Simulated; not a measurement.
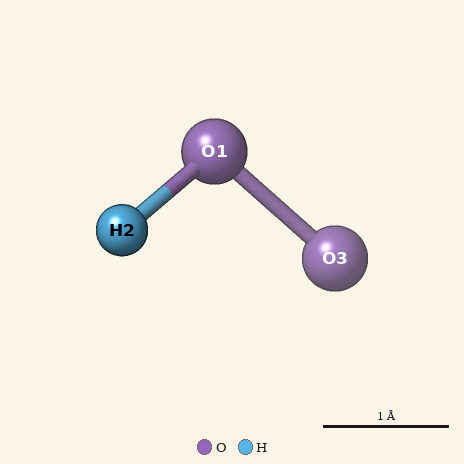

Simulated data, not a measurement (program: the program).

Orthographic view. Depth is shown by fading: the farther an atom, the more it takes the colour of the background. The species is neutral and a spin doublet. Geometry: a fixed input geometry, not necessarily a minimum.

Give the geometry as a Z-matrix, atoms in numerical order, with these reference atoms: 2 to 1; 3 to 1, 2.

```
O  
H    1   1.164
O    1   1.330   2   104.3
```
